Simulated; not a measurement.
**Single-point calculation of BiF$_{3}$**

System: BiF$_{3}$ (4 atoms in the cell).
Method: DFT, PBE, plane waves, PAW, no spin polarisation.

The structure was built on a prototype by a generator; it need not be a known phase. Figures and captions count atoms from 1; the log counts them from 0 in places.

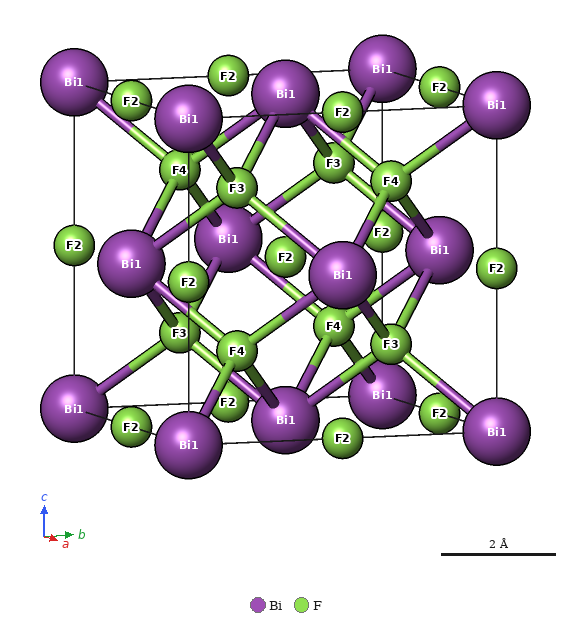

Fig. 1: The input geometry (ball-and-stick view of the cell 4 times as large as that of the calculation, set on its symmetry axes, seen slightly off an axis; atoms are numbered from 1 in the order of the input). An atom can appear more than once, as a periodic image.

**Results in brief**

| quantity | value |
| --- | --- |
| outcome | converged |
| space group (tolerance 0.01 Å) | Fm-3m (225) |
| electrons treated | 36 |
| free energy | −14821.9480 eV |
| Fermi energy | 10.347 eV |
| pressure | 0.07 GPa |
| largest force (length of the vector) | under 0.001 eV/Å |
| hardware | 4 threads of Arm Neoverse V1, 24 GiB of memory available, shared host |
| wall time | 0.93 s (CPU time 3.1 s) |
| peak memory | 0.37 GiB |

**Remarks**

Settings chosen away from the usual ones: basis.ecutwfc = "550 eV". Spin–orbit coupling is left out, which matters for Bi.

**Input**
```yaml
crystal:
  lattice:
    - [0.0, 2.8926488408, 2.8926488408]
    - [2.8926488408, 0.0, 2.8926488408]
    - [2.8926488408, 2.8926488408, 0.0]
  atoms:
    - { symbol: Bi, position: [0.0, 0.0, 0.0] }
    - { symbol: F, position: [0.5, 0.5, 0.5] }
    - { symbol: F, position: [0.25, 0.25, 0.25] }
    - { symbol: F, position: [0.75, 0.75, 0.75] }
basis:
  ecutwfc: "550 eV"
  ecutrho_ratio: 4
kpoints:
  mp_grid: { grid: [8, 8, 8] }
hamiltonian:
  xc: pbe
scf:
  occupations: { method: gaussian, width: 0.05 }
output:
  forces: true
  stress: true
```

Launch command:
```bash
dft run input.yaml --threads 4 --pin off --max-ram 8192MiB --backend cpu --events-out ev --progress --plain --runs-dir out
```

**Output**
```
Engine: dft, aarch64-unknown-linux-gnu
Pseudopotentials: kind: paw
Pseudopotential: Bi, paw, valence charge 15, recommended cutoff 420 eV (normal), Bi.paw
Pseudopotential: F, paw, valence charge 7, recommended cutoff 420 eV (normal), F.paw
Functional definition: PBE
  parameter kappa = 0.804
  parameter beta = 0.06672455060314922
  exchange = pbe_x(kappa = kappa, mu = beta*pi^2/3)
  correlation = pbe_c(beta = beta)
Crystal: 4 atoms, lattice volume = 48.408 Å³
Basis set: ecut = 550 eV, 1411 PW (Γ), exchange–correlation on 64×64×64 points (8 copies of the dense FFT grid, shifted against one another)
Bands: 22, of which v1, the nominal top of the filled ones, is band 18 counted from 1 (17 counted from 0)
Symmetry: 48 space group operations
Space group: Fm-3m (ITA 225), of the structure as read, at distance tolerance 3.6e-5 Å
k-points: 29 of 512
Non-local potential: Bi, projectors of the file, l = 0: 2, l = 1: 2, l = 2: 2, l = 3: 2
Non-local potential: F, projectors of the file, l = 0: 2, l = 1: 2, l = 2: 1
PAW form: soft (Blöchl's): semilocal exchange-correlation on the pseudo side does not see the compensation charge
PAW one-centre angular grid: Bi, 590 points (default); XC on 64 Gauss nodes
PAW one-centre angular grid: F, 110 points (default); XC on 64 Gauss nodes
Initial density: superposition of atomic densities (neutral atoms: chi_scale 0, normalization atom), corrected by the library's trained network
Initial wavefunctions: pseudopotential atomic-orbital guess
Functional: x = pbe(κ = 0.804, μ = 0.2195149727645171), c = pbe(β = 0.06672455060314922)
SCF iter   1: F=—  HF=-14821.947785 eV  |F-HF|=—  |Δ(HF+E_count)|=         —  Δρ=1.65e-3  dr2=6.75e-4  ethr=1.77e-3  ⟨swp⟩=5.9  Hψ=3134  notcnv=0
preconditioner: auto → none  [insulator: Δε(μ)=4.045 eV  Ē_g=18.870 eV  σ=0.050 eV  W_gap=1.00  n_scr=14 (ndim 8)  ℏωp=32.0 eV  f_vac=0.000  D(μ)=0.00/eV (n_scr^D=0)  ε∞_Penn≈3.9]
SCF iter   2: F=—  HF=-14821.947836 eV  |F-HF|=—  |Δ(HF+E_count)|=   5.10e-5  Δρ=5.97e-4  dr2=6.36e-5  ethr=1.88e-6  ⟨swp⟩=2.1  Hψ=1419  notcnv=0
SCF iter   3: F=—  HF=-14821.947971 eV  |F-HF|=—  |Δ(HF+E_count)|=   1.35e-4  Δρ=1.79e-4  dr2=4.78e-6  ethr=1.77e-7  ⟨swp⟩=2.0  Hψ=1156  notcnv=0
SCF iter   4: F=—  HF=-14821.947991 eV  |F-HF|=—  |Δ(HF+E_count)|=   2.03e-5  Δρ=4.09e-5  dr2=2.48e-7  ethr=1.33e-8  ⟨swp⟩=2.0  Hψ=1077  notcnv=0
iter 5 did not close the SCF: its close was put off for the readings that it lacked (scf_convergence_deferred on its scf_iter line)
SCF iter   5: F=-14821.947992 eV  HF=-14821.947992 eV  |F-HF|=1.42e-9  |Δ(HF+E_count)|=   9.93e-7  Δρ=4.72e-6  dr2=8.42e-9  ethr=6.89e-10  ⟨swp⟩=2.0  Hψ=1160  notcnv=0
SCF iter   6: F=-14821.947992 eV  HF=-14821.947992 eV  |F-HF|=8.00e-11  |Δ(HF+E_count)|=   1.64e-9  Δρ=8.07e-7  dr2=1.41e-10  ethr=2.34e-11  ⟨swp⟩=2.0  Hψ=2180  notcnv=0
SCF 1 converged in 6 iterations: F = -14821.947992 eV  dr2 = 1.41e-10
  greatest PAW one-centre occupation: 0.991 electrons in one spin orbital (limit 2), on the Bi atom at site 0 (counted from 0), in its partial waves of l = 2
SCF converged after 6 iterations
Free energy (F): -14821.947992 eV
Harris-Foulkes:  -14821.947992 eV  (|F-HF|=8.00e-11)
Internal energy: -14821.947992 eV  (E = F + TS)
E sigma→0 (E₀):  -14821.947992 eV
Fermi energy:    10.347265 eV
--- Per-component energies (eV) ---
  E_band       = -99.385689
  E_kinetic    = 917.669553
  E_local      = -2562.826308  (includes V_loc(G=0)·N_el)
  E_nonlocal   = 785.745789
  E_hartree    = 848.145053
  E_xc         = -391.960183
  E_vxc        = -452.326453  (∫ρ·V_xc dr)
  E_paw        = -11263.659308  (= ΣΔE_a)
  E_vpaw       = -483.939547  (= ΣTr[D̂ρ^β])
  E_aug_tail   = 0.001204  (compensation charges beyond the density's cutoff)
  E_ewald      = -3155.063793
  E_smearing   = -0.000000  (= −TS)
  E_closure    = 0.000000  (closes the sum)
  Σ components = -14821.947992   (vs F -14821.947992, Δ=0.00e0)
--- Forces (eV/Å), atoms counted from 1 ---
  atom   1  Bi    -0.00000000     0.00000000     0.00000000
  atom   2  F      0.00000000    -0.00000000     0.00000000
  atom   3  F     -0.00000000     0.00000000    -0.00000000
  atom   4  F      0.00000000     0.00000000     0.00000000
  max |Σ_I F_I| component: 1.85e-17 eV/Å
--- Stress (GPa, compression-positive) ---
        0.067184       0.000000      -0.000000
        0.000000       0.067184       0.000000
        0.000000      -0.000000       0.067184
  P = ⅓ Tr σ = 0.0672 GPa (0.672 kbar)
```
